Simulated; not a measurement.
**Ge: density, localisation and related maps**

Input

```
crystal:
  lattice:
    - [4.0775675231, 0.0, 0.0]
    - [-2.0387837616, 3.5312770607, 0.0]
    - [0.0, 0.0, 6.5506032097]
  atoms:
    - { symbol: Ge, position: [0.3333333333, 0.6666666667, -0.001242769] }
    - { symbol: Ge, position: [0.6666666667, 0.3333333333, 0.498757231] }
    - { symbol: Ge, position: [0.3333333333, 0.6666666667, 0.376242769] }
    - { symbol: Ge, position: [0.6666666667, 0.3333333333, 0.876242769] }
kpoints:
  mp_grid: { grid: [12, 12, 4] }
  band_path:
    path:
      - [0.0, 0.0, 0.0]
      - [0.5, 0.0, 0.0]
      - [0.3333333333, 0.3333333333, 0.0]
      - [0.0, 0.0, 0.5]
      - [0.5, 0.0, 0.5]
      - [0.3333333333, 0.3333333333, 0.5]
      - [0.0, 0.0, -0.021566]
      - [0.0, 0.0, 0.235677]
    npoints: 1
hamiltonian:
  xc: pbe
scf:
  occupations: { method: fermi_dirac, width: 0.02 }
  n_extra_bands: 5
output:
  forces: true
  stress: true
  eigenvalues: true
  write_density: true
  write_potential: true
  elf: true
  volumetric_format: npy
```

Run with:

```sh
dft run input.yaml --threads 4 --pin off --max-ram 4608MiB --backend cpu --events-out ev --progress --plain --runs-dir out
```

Below, planes, directions and counts refer to the conventional cell (a = 4.08 Å, b = 4.08 Å, c = 6.55 Å, α = 90.00°, β = 90.00°, γ = 120.00°).

Space group P6₃/mmc; started from the lonsdaleite (2H) prototype, which need not be the ambient phase; changed on purpose from its base cell (epitaxial xy strain +2.0%).

Level of theory: DFT, PBE, plane waves, PAW.

In a PAW calculation such maps are meaningful between the atoms, not at the nuclei.

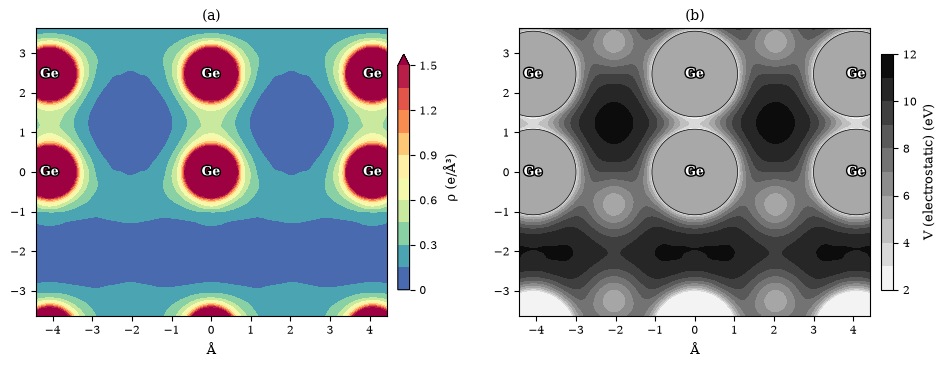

Figure 1. (a) valence pseudo-density; (b) electrostatic potential energy of an electron on the (100) plane of the conventional cell. Grey discs cover the atomic cores in the potential map.

**What does the map show?**

Atoms in the plane: Ge.
Ge–Ge (2.47 Å): ρ is about 0.49 e/Å³ halfway.
The density dies away to nearly zero in the voids.
Outside the cores the potential energy rises away from the atoms and is highest about 2.3 Å from the nearest atoms; its zero is arbitrary.

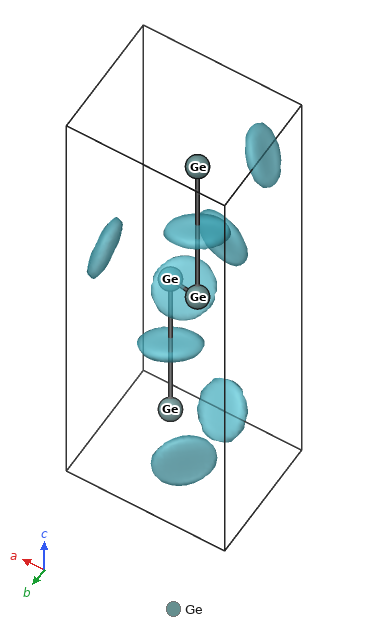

Figure 2. Isosurface of the ELF at 0.7 (cyan), seen at an oblique angle. Only the valence region is drawn (cores and ρ < 0.01 e/Å³ removed). Sticks mark near contacts.

**Where are the electrons localised?**

The ELF exceeds this value in eight regions between bonded Ge–Ge atoms (shared pairs), counted in one cell of 4 atoms. Any copies at cell faces, edges or corners count once. Along the contacts the grid gives the following. Ge–Ge (2.47 Å): the ELF peaks at about 0.80 between the atoms: localised, covalent bonding.

Time and hardware: a run of the PBE single point behind this (4 atoms in its input) took 3.1 s of wall time on 4 threads of Arm Neoverse V2, with a peak memory of 0.46 GiB. The host was shared, so the time is rough. The program was a development build.
